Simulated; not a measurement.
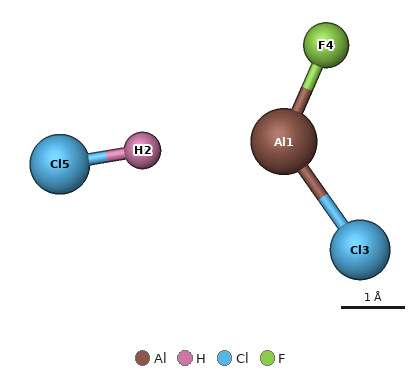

Figure 1. The starting structure (ball-and-stick view, seen on its broad side; atoms are numbered from 1 in the order of the input). Sticks mark near contacts.

**Run report: AlHCl₂F, molecular dynamics (part 1 of 4)**

The run: molecular dynamics of AlHCl₂F, multiplicity 2. Method and program: UKS PBE-D4/def2-SVP.

It belongs to a series of runs on one base structure; here: dynamics from the highest image of the converged band. Figures and captions count atoms from 1; the log counts them from 0 in places.

Input:
```yaml
crystal:
  periodic: [false, false, false]
  atoms:
    - { symbol: Al, position_ang: [0.036602, 0.0, -0.133852] }
    - { symbol: H, position_ang: [-0.053833, 0.0, 2.12956] }
    - { symbol: Cl, position_ang: [1.877587, 0.0, -1.167955] }
    - { symbol: F, position_ang: [-1.421225, 0.0, -0.962123] }
    - { symbol: Cl, position_ang: [0.02857, 0.0, 3.46437] }
magnetization:
  spin_polarized: true
  initial_magnetization: 1
basis:
  gaussian: { orbitals: def2-SVP }
hamiltonian:
  xc: pbe
  dispersion: d4
md:
  timestep: 0.5
  n_steps: 200
  ensemble: nve
  temperature: 300.0
  initial_velocities: maxwell_boltzmann
  seed: 3305
```

Command:
```bash
dft run input.yaml --threads 2 --pin off --max-ram 3072MiB --backend cpu --events-out ev --progress --plain --runs-dir out
```

Output:
```
Engine: dft, aarch64-unknown-linux-gnu
Functional definition: PBE
  parameter kappa = 0.804
  parameter beta = 0.06672455060314922
  exchange = pbe_x(kappa = kappa, mu = beta*pi^2/3)
  correlation = pbe_c(beta = beta)
789 factors; their error is unknown
mean field evaluation 1: about -34346.4704 eV, gradient 2.8e1 eV
mean field evaluation 2: about -34312.1905 eV, gradient 1.0e2 eV
mean field evaluation 4: about -34349.1527 eV, gradient 6.1e0 eV
mean field evaluation 8: about -34349.2972 eV, gradient 4.7e-2 eV
mean field evaluation 16: about -34349.2972 eV, gradient 1.9e-5 eV
mean field -34349.29723972 eV, -1262.3133907698 hartree, gradient 1.9e-5 eV, S^2 0.751596; 0 other end points of the search recorded, 0 dependent functions left out
the calculation of the forces begins
reference -34349.29727720 eV, -1262.3133921471 hartree; 29, 28 occupied and 44, 45 virtual orbitals, 789 factors
md step     0: t =     0.00 fs  T =   300.0 K  F+E_penalty+E_count = -34349.40162762 eV  E_kin = 0.116334 eV  conserved = -34349.28529362 eV  (29 SCF iters)
these checks for a lower state are left out or cut short: starts, cluster_reference, orbital_swaps, neighbouring_geometries, increment
789 factors; their error is unknown
mean field -34349.29666077 eV, -1262.3133694938 hartree, gradient 5.8e-5 eV, S^2 0.751589; 0 other end points of the search recorded, 0 dependent functions left out
the calculation of the forces begins
reference -34349.29669828 eV, -1262.3133708722 hartree; 29, 28 occupied and 44, 45 virtual orbitals, 789 factors
md step     1: t =     0.50 fs  T =   298.7 K  F+E_penalty+E_count = -34349.40112363 eV  E_kin = 0.115834 eV  conserved = -34349.28528967 eV  (27 SCF iters)
[... from here on the SCF iterations and repeated set-up lines of each step are left out, up to the last step ...]
md step     2: t =     1.00 fs  T =   294.8 K  F+E_penalty+E_count = -34349.39958950 eV  E_kin = 0.114317 eV  conserved = -34349.28527276 eV  (26 SCF iters)
md step     3: t =     1.50 fs  T =   289.0 K  F+E_penalty+E_count = -34349.39729670 eV  E_kin = 0.112052 eV  conserved = -34349.28524516 eV  (26 SCF iters)
md step     4: t =     2.00 fs  T =   282.3 K  F+E_penalty+E_count = -34349.39468072 eV  E_kin = 0.109468 eV  conserved = -34349.28521223 eV  (27 SCF iters)
md step     5: t =     2.50 fs  T =   276.1 K  F+E_penalty+E_count = -34349.39225661 eV  E_kin = 0.107075 eV  conserved = -34349.28518166 eV  (27 SCF iters)
md step     6: t =     3.00 fs  T =   271.6 K  F+E_penalty+E_count = -34349.39050047 eV  E_kin = 0.105339 eV  conserved = -34349.28516124 eV  (26 SCF iters)
md step     7: t =     3.50 fs  T =   269.7 K  F+E_penalty+E_count = -34349.38972922 eV  E_kin = 0.104573 eV  conserved = -34349.28515646 eV  (24 SCF iters)
md step     8: t =     4.00 fs  T =   270.4 K  F+E_penalty+E_count = -34349.39001730 eV  E_kin = 0.104849 eV  conserved = -34349.28516841 eV  (25 SCF iters)
md step     9: t =     4.50 fs  T =   273.3 K  F+E_penalty+E_count = -34349.39117960 eV  E_kin = 0.105986 eV  conserved = -34349.28519347 eV  (27 SCF iters)
md step    10: t =     5.00 fs  T =   277.5 K  F+E_penalty+E_count = -34349.39282641 eV  E_kin = 0.107602 eV  conserved = -34349.28522464 eV  (27 SCF iters)
md step    11: t =     5.50 fs  T =   281.6 K  F+E_penalty+E_count = -34349.39446977 eV  E_kin = 0.109216 eV  conserved = -34349.28525404 eV  (27 SCF iters)
md step    12: t =     6.00 fs  T =   284.6 K  F+E_penalty+E_count = -34349.39564443 eV  E_kin = 0.110369 eV  conserved = -34349.28527527 eV  (27 SCF iters)
md step    13: t =     6.50 fs  T =   285.5 K  F+E_penalty+E_count = -34349.39600724 eV  E_kin = 0.110722 eV  conserved = -34349.28528483 eV  (27 SCF iters)
md step    14: t =     7.00 fs  T =   283.9 K  F+E_penalty+E_count = -34349.39539279 eV  E_kin = 0.110110 eV  conserved = -34349.28528269 eV  (27 SCF iters)
md step    15: t =     7.50 fs  T =   279.9 K  F+E_penalty+E_count = -34349.39381995 eV  E_kin = 0.108549 eV  conserved = -34349.28527085 eV  (27 SCF iters)
md step    16: t =     8.00 fs  T =   273.9 K  F+E_penalty+E_count = -34349.39146200 eV  E_kin = 0.106209 eV  conserved = -34349.28525271 eV  (28 SCF iters)
md step    17: t =     8.50 fs  T =   266.6 K  F+E_penalty+E_count = -34349.38859520 eV  E_kin = 0.103363 eV  conserved = -34349.28523176 eV  (28 SCF iters)
md step    18: t =     9.00 fs  T =   258.7 K  F+E_penalty+E_count = -34349.38554333 eV  E_kin = 0.100332 eV  conserved = -34349.28521138 eV  (28 SCF iters)
md step    19: t =     9.50 fs  T =   251.3 K  F+E_penalty+E_count = -34349.38262726 eV  E_kin = 0.097434 eV  conserved = -34349.28519373 eV  (27 SCF iters)
md step    20: t =    10.00 fs  T =   244.8 K  F+E_penalty+E_count = -34349.38012739 eV  E_kin = 0.094947 eV  conserved = -34349.28518034 eV  (25 SCF iters)
md step    21: t =    10.50 fs  T =   240.0 K  F+E_penalty+E_count = -34349.37825770 eV  E_kin = 0.093086 eV  conserved = -34349.28517212 eV  (29 SCF iters)
md step    22: t =    11.00 fs  T =   237.2 K  F+E_penalty+E_count = -34349.37715042 eV  E_kin = 0.091981 eV  conserved = -34349.28516943 eV  (24 SCF iters)
md step    23: t =    11.50 fs  T =   236.4 K  F+E_penalty+E_count = -34349.37684879 eV  E_kin = 0.091676 eV  conserved = -34349.28517234 eV  (24 SCF iters)
md step    24: t =    12.00 fs  T =   237.6 K  F+E_penalty+E_count = -34349.37730571 eV  E_kin = 0.092125 eV  conserved = -34349.28518063 eV  (24 SCF iters)
md step    25: t =    12.50 fs  T =   240.3 K  F+E_penalty+E_count = -34349.37838750 eV  E_kin = 0.093194 eV  conserved = -34349.28519377 eV  (24 SCF iters)
md step    26: t =    13.00 fs  T =   244.1 K  F+E_penalty+E_count = -34349.37988334 eV  E_kin = 0.094673 eV  conserved = -34349.28521082 eV  (25 SCF iters)
md step    27: t =    13.50 fs  T =   248.3 K  F+E_penalty+E_count = -34349.38152180 eV  E_kin = 0.096292 eV  conserved = -34349.28523023 eV  (27 SCF iters)
md step    28: t =    14.00 fs  T =   252.1 K  F+E_penalty+E_count = -34349.38299687 eV  E_kin = 0.097747 eV  conserved = -34349.28524977 eV  (28 SCF iters)
md step    29: t =    14.50 fs  T =   254.6 K  F+E_penalty+E_count = -34349.38400448 eV  E_kin = 0.098738 eV  conserved = -34349.28526654 eV  (28 SCF iters)
md step    30: t =    15.00 fs  T =   255.3 K  F+E_penalty+E_count = -34349.38428888 eV  E_kin = 0.099012 eV  conserved = -34349.28527724 eV  (28 SCF iters)
md step    31: t =    15.50 fs  T =   253.8 K  F+E_penalty+E_count = -34349.38369376 eV  E_kin = 0.098415 eV  conserved = -34349.28527883 eV  (28 SCF iters)
md step    32: t =    16.00 fs  T =   250.0 K  F+E_penalty+E_count = -34349.38220863 eV  E_kin = 0.096939 eV  conserved = -34349.28526953 eV  (27 SCF iters)
md step    33: t =    16.50 fs  T =   244.3 K  F+E_penalty+E_count = -34349.37999521 eV  E_kin = 0.094746 eV  conserved = -34349.28524933 eV  (27 SCF iters)
md step    34: t =    17.00 fs  T =   237.7 K  F+E_penalty+E_count = -34349.37738157 eV  E_kin = 0.092160 eV  conserved = -34349.28522143 eV  (27 SCF iters)
md step    35: t =    17.50 fs  T =   231.1 K  F+E_penalty+E_count = -34349.37481181 eV  E_kin = 0.089620 eV  conserved = -34349.28519154 eV  (27 SCF iters)
md step    36: t =    18.00 fs  T =   225.9 K  F+E_penalty+E_count = -34349.37275671 eV  E_kin = 0.087590 eV  conserved = -34349.28516671 eV  (24 SCF iters)
md step    37: t =    18.50 fs  T =   222.9 K  F+E_penalty+E_count = -34349.37160411 eV  E_kin = 0.086451 eV  conserved = -34349.28515349 eV  (24 SCF iters)
md step    38: t =    19.00 fs  T =   222.8 K  F+E_penalty+E_count = -34349.37156007 eV  E_kin = 0.086405 eV  conserved = -34349.28515543 eV  (24 SCF iters)
md step    39: t =    19.50 fs  T =   225.4 K  F+E_penalty+E_count = -34349.37259419 eV  E_kin = 0.087422 eV  conserved = -34349.28517197 eV  (24 SCF iters)
md step    40: t =    20.00 fs  T =   230.2 K  F+E_penalty+E_count = -34349.37444801 eV  E_kin = 0.089249 eV  conserved = -34349.28519860 eV  (24 SCF iters)
md step    41: t =    20.50 fs  T =   235.9 K  F+E_penalty+E_count = -34349.37670351 eV  E_kin = 0.091475 eV  conserved = -34349.28522849 eV  (28 SCF iters)
md step    42: t =    21.00 fs  T =   241.5 K  F+E_penalty+E_count = -34349.37888767 eV  E_kin = 0.093633 eV  conserved = -34349.28525475 eV  (28 SCF iters)
md step    43: t =    21.50 fs  T =   245.8 K  F+E_penalty+E_count = -34349.38057948 eV  E_kin = 0.095307 eV  conserved = -34349.28527227 eV  (28 SCF iters)
md step    44: t =    22.00 fs  T =   248.1 K  F+E_penalty+E_count = -34349.38148990 eV  E_kin = 0.096211 eV  conserved = -34349.28527864 eV  (29 SCF iters)
md step    45: t =    22.50 fs  T =   248.1 K  F+E_penalty+E_count = -34349.38150049 eV  E_kin = 0.096226 eV  conserved = -34349.28527452 eV  (28 SCF iters)
md step    46: t =    23.00 fs  T =   246.0 K  F+E_penalty+E_count = -34349.38065931 eV  E_kin = 0.095397 eV  conserved = -34349.28526209 eV  (28 SCF iters)
md step    47: t =    23.50 fs  T =   242.2 K  F+E_penalty+E_count = -34349.37914788 eV  E_kin = 0.093903 eV  conserved = -34349.28524455 eV  (28 SCF iters)
md step    48: t =    24.00 fs  T =   237.3 K  F+E_penalty+E_count = -34349.37723244 eV  E_kin = 0.092007 eV  conserved = -34349.28522512 eV  (28 SCF iters)
md step    49: t =    24.50 fs  T =   232.1 K  F+E_penalty+E_count = -34349.37521356 eV  E_kin = 0.090007 eV  conserved = -34349.28520655 eV  (27 SCF iters)
md step    50: t =    25.00 fs  T =   227.4 K  F+E_penalty+E_count = -34349.37338231 eV  E_kin = 0.088191 eV  conserved = -34349.28519086 eV  (25 SCF iters)
md step    51: t =    25.50 fs  T =   223.9 K  F+E_penalty+E_count = -34349.37198702 eV  E_kin = 0.086808 eV  conserved = -34349.28517937 eV  (24 SCF iters)
md step    52: t =    26.00 fs  T =   221.9 K  F+E_penalty+E_count = -34349.37121074 eV  E_kin = 0.086038 eV  conserved = -34349.28517286 eV  (24 SCF iters)
md step    53: t =    26.50 fs  T =   221.7 K  F+E_penalty+E_count = -34349.37115773 eV  E_kin = 0.085986 eV  conserved = -34349.28517165 eV  (23 SCF iters)
md step    54: t =    27.00 fs  T =   223.5 K  F+E_penalty+E_count = -34349.37184716 eV  E_kin = 0.086671 eV  conserved = -34349.28517581 eV  (24 SCF iters)
md step    55: t =    27.50 fs  T =   227.0 K  F+E_penalty+E_count = -34349.37321223 eV  E_kin = 0.088027 eV  conserved = -34349.28518507 eV  (24 SCF iters)
md step    56: t =    28.00 fs  T =   231.8 K  F+E_penalty+E_count = -34349.37510476 eV  E_kin = 0.089906 eV  conserved = -34349.28519883 eV  (24 SCF iters)
md step    57: t =    28.50 fs  T =   237.5 K  F+E_penalty+E_count = -34349.37730561 eV  E_kin = 0.092090 eV  conserved = -34349.28521606 eV  (26 SCF iters)
md step    58: t =    29.00 fs  T =   243.2 K  F+E_penalty+E_count = -34349.37954267 eV  E_kin = 0.094308 eV  conserved = -34349.28523511 eV  (27 SCF iters)
md step    59: t =    29.50 fs  T =   248.2 K  F+E_penalty+E_count = -34349.38151809 eV  E_kin = 0.096264 eV  conserved = -34349.28525367 eV  (27 SCF iters)
md step    60: t =    30.00 fs  T =   251.9 K  F+E_penalty+E_count = -34349.38294562 eV  E_kin = 0.097677 eV  conserved = -34349.28526890 eV  (27 SCF iters)
md step    61: t =    30.50 fs  T =   253.5 K  F+E_penalty+E_count = -34349.38359609 eV  E_kin = 0.098318 eV  conserved = -34349.28527765 eV  (27 SCF iters)
md step    62: t =    31.00 fs  T =   252.9 K  F+E_penalty+E_count = -34349.38334572 eV  E_kin = 0.098069 eV  conserved = -34349.28527720 eV  (28 SCF iters)
md step    63: t =    31.50 fs  T =   250.0 K  F+E_penalty+E_count = -34349.38221713 eV  E_kin = 0.096951 eV  conserved = -34349.28526620 eV  (27 SCF iters)
md step    64: t =    32.00 fs  T =   245.4 K  F+E_penalty+E_count = -34349.38039878 eV  E_kin = 0.095154 eV  conserved = -34349.28524520 eV  (28 SCF iters)
md step    65: t =    32.50 fs  T =   239.9 K  F+E_penalty+E_count = -34349.37823153 eV  E_kin = 0.093014 eV  conserved = -34349.28521767 eV  (27 SCF iters)
md step    66: t =    33.00 fs  T =   234.6 K  F+E_penalty+E_count = -34349.37615355 eV  E_kin = 0.090964 eV  conserved = -34349.28518935 eV  (25 SCF iters)
md step    67: t =    33.50 fs  T =   230.7 K  F+E_penalty+E_count = -34349.37461079 eV  E_kin = 0.089444 eV  conserved = -34349.28516701 eV  (29 SCF iters)
md step    68: t =    34.00 fs  T =   229.0 K  F+E_penalty+E_count = -34349.37395293 eV  E_kin = 0.088797 eV  conserved = -34349.28515642 eV  (25 SCF iters)
md step    69: t =    34.50 fs  T =   230.0 K  F+E_penalty+E_count = -34349.37434529 eV  E_kin = 0.089185 eV  conserved = -34349.28516041 eV  (24 SCF iters)
md step    70: t =    35.00 fs  T =   233.5 K  F+E_penalty+E_count = -34349.37572574 eV  E_kin = 0.090548 eV  conserved = -34349.28517786 eV  (24 SCF iters)
md step    71: t =    35.50 fs  T =   238.8 K  F+E_penalty+E_count = -34349.37782166 eV  E_kin = 0.092618 eV  conserved = -34349.28520413 eV  (24 SCF iters)
md step    72: t =    36.00 fs  T =   245.0 K  F+E_penalty+E_count = -34349.38022090 eV  E_kin = 0.094988 eV  conserved = -34349.28523267 eV  (27 SCF iters)
md step    73: t =    36.50 fs  T =   250.7 K  F+E_penalty+E_count = -34349.38247228 eV  E_kin = 0.097215 eV  conserved = -34349.28525710 eV  (27 SCF iters)
md step    74: t =    37.00 fs  T =   255.1 K  F+E_penalty+E_count = -34349.38418431 eV  E_kin = 0.098912 eV  conserved = -34349.28527278 eV  (27 SCF iters)
md step    75: t =    37.50 fs  T =   257.4 K  F+E_penalty+E_count = -34349.38509697 eV  E_kin = 0.099819 eV  conserved = -34349.28527812 eV  (27 SCF iters)
md step    76: t =    38.00 fs  T =   257.5 K  F+E_penalty+E_count = -34349.38511241 eV  E_kin = 0.099839 eV  conserved = -34349.28527351 eV  (28 SCF iters)
md step    77: t =    38.50 fs  T =   255.4 K  F+E_penalty+E_count = -34349.38428955 eV  E_kin = 0.099028 eV  conserved = -34349.28526121 eV  (27 SCF iters)
md step    78: t =    39.00 fs  T =   251.6 K  F+E_penalty+E_count = -34349.38281103 eV  E_kin = 0.097567 eV  conserved = -34349.28524421 eV  (27 SCF iters)
md step    79: t =    39.50 fs  T =   246.8 K  F+E_penalty+E_count = -34349.38093764 eV  E_kin = 0.095712 eV  conserved = -34349.28522548 eV  (27 SCF iters)
md step    80: t =    40.00 fs  T =   241.8 K  F+E_penalty+E_count = -34349.37896188 eV  E_kin = 0.093754 eV  conserved = -34349.28520751 eV  (27 SCF iters)
md step    81: t =    40.50 fs  T =   237.2 K  F+E_penalty+E_count = -34349.37716808 eV  E_kin = 0.091976 eV  conserved = -34349.28519215 eV  (27 SCF iters)
md step    82: t =    41.00 fs  T =   233.7 K  F+E_penalty+E_count = -34349.37580209 eV  E_kin = 0.090622 eV  conserved = -34349.28518052 eV  (24 SCF iters)
md step    83: t =    41.50 fs  T =   231.8 K  F+E_penalty+E_count = -34349.37505110 eV  E_kin = 0.089878 eV  conserved = -34349.28517335 eV  (24 SCF iters)
md step    84: t =    42.00 fs  T =   231.7 K  F+E_penalty+E_count = -34349.37503123 eV  E_kin = 0.089860 eV  conserved = -34349.28517097 eV  (24 SCF iters)
md step    85: t =    42.50 fs  T =   233.7 K  F+E_penalty+E_count = -34349.37578147 eV  E_kin = 0.090608 eV  conserved = -34349.28517341 eV  (23 SCF iters)
md step    86: t =    43.00 fs  T =   237.5 K  F+E_penalty+E_count = -34349.37726244 eV  E_kin = 0.092082 eV  conserved = -34349.28518054 eV  (24 SCF iters)
md step    87: t =    43.50 fs  T =   242.8 K  F+E_penalty+E_count = -34349.37935910 eV  E_kin = 0.094167 eV  conserved = -34349.28519187 eV  (25 SCF iters)
md step    88: t =    44.00 fs  T =   249.3 K  F+E_penalty+E_count = -34349.38188841 eV  E_kin = 0.096682 eV  conserved = -34349.28520673 eV  (27 SCF iters)
md step    89: t =    44.50 fs  T =   256.3 K  F+E_penalty+E_count = -34349.38461252 eV  E_kin = 0.099389 eV  conserved = -34349.28522381 eV  (27 SCF iters)
md step    90: t =    45.00 fs  T =   263.1 K  F+E_penalty+E_count = -34349.38726012 eV  E_kin = 0.102019 eV  conserved = -34349.28524127 eV  (28 SCF iters)
md step    91: t =    45.50 fs  T =   269.0 K  F+E_penalty+E_count = -34349.38955661 eV  E_kin = 0.104300 eV  conserved = -34349.28525668 eV  (28 SCF iters)
md step    92: t =    46.00 fs  T =   273.3 K  F+E_penalty+E_count = -34349.39126289 eV  E_kin = 0.105996 eV  conserved = -34349.28526721 eV  (28 SCF iters)
md step    93: t =    46.50 fs  T =   275.8 K  F+E_penalty+E_count = -34349.39221932 eV  E_kin = 0.106949 eV  conserved = -34349.28527013 eV  (27 SCF iters)
md step    94: t =    47.00 fs  T =   276.2 K  F+E_penalty+E_count = -34349.39238722 eV  E_kin = 0.107124 eV  conserved = -34349.28526352 eV  (27 SCF iters)
md step    95: t =    47.50 fs  T =   275.0 K  F+E_penalty+E_count = -34349.39187677 eV  E_kin = 0.106629 eV  conserved = -34349.28524737 eV  (28 SCF iters)
md step    96: t =    48.00 fs  T =   272.6 K  F+E_penalty+E_count = -34349.39094734 eV  E_kin = 0.105724 eV  conserved = -34349.28522350 eV  (27 SCF iters)
md step    97: t =    48.50 fs  T =   270.2 K  F+E_penalty+E_count = -34349.38997336 eV  E_kin = 0.104777 eV  conserved = -34349.28519664 eV  (27 SCF iters)
md step    98: t =    49.00 fs  T =   268.7 K  F+E_penalty+E_count = -34349.38937229 eV  E_kin = 0.104199 eV  conserved = -34349.28517296 eV  (26 SCF iters)
md step    99: t =    49.50 fs  T =   269.1 K  F+E_penalty+E_count = -34349.38951002 eV  E_kin = 0.104351 eV  conserved = -34349.28515857 eV  (27 SCF iters)
md step   100: t =    50.00 fs  T =   271.9 K  F+E_penalty+E_count = -34349.39060804 eV  E_kin = 0.105450 eV  conserved = -34349.28515757 eV  (26 SCF iters)
md step   101: t =    50.50 fs  T =   277.2 K  F+E_penalty+E_count = -34349.39268161 eV  E_kin = 0.107511 eV  conserved = -34349.28517061 eV  (27 SCF iters)
md step   102: t =    51.00 fs  T =   284.5 K  F+E_penalty+E_count = -34349.39553061 eV  E_kin = 0.110336 eV  conserved = -34349.28519460 eV  (27 SCF iters)
md step   103: t =    51.50 fs  T =   292.9 K  F+E_penalty+E_count = -34349.39878688 eV  E_kin = 0.113563 eV  conserved = -34349.28522379 eV  (28 SCF iters)
md step   104: t =    52.00 fs  T =   301.1 K  F+E_penalty+E_count = -34349.40200222 eV  E_kin = 0.116751 eV  conserved = -34349.28525156 eV  (28 SCF iters)
md step   105: t =    52.50 fs  T =   308.1 K  F+E_penalty+E_count = -34349.40474953 eV  E_kin = 0.119477 eV  conserved = -34349.28527242 eV  (28 SCF iters)
md step   106: t =    53.00 fs  T =   313.1 K  F+E_penalty+E_count = -34349.40670816 eV  E_kin = 0.121425 eV  conserved = -34349.28528299 eV  (27 SCF iters)
md step   107: t =    53.50 fs  T =   315.7 K  F+E_penalty+E_count = -34349.40771578 eV  E_kin = 0.122433 eV  conserved = -34349.28528284 eV  (27 SCF iters)
md step   108: t =    54.00 fs  T =   315.9 K  F+E_penalty+E_count = -34349.40777993 eV  E_kin = 0.122507 eV  conserved = -34349.28527323 eV  (27 SCF iters)
md step   109: t =    54.50 fs  T =   314.1 K  F+E_penalty+E_count = -34349.40705805 eV  E_kin = 0.121801 eV  conserved = -34349.28525685 eV  (28 SCF iters)
```

The PBE-D4/def2-SVP dynamics run behind this (5 atoms in its input) took 5 min on 2 threads of Arm Neoverse V1, with a peak memory of 0.14 GiB. The host was shared, so the time is rough. The program was a development build.
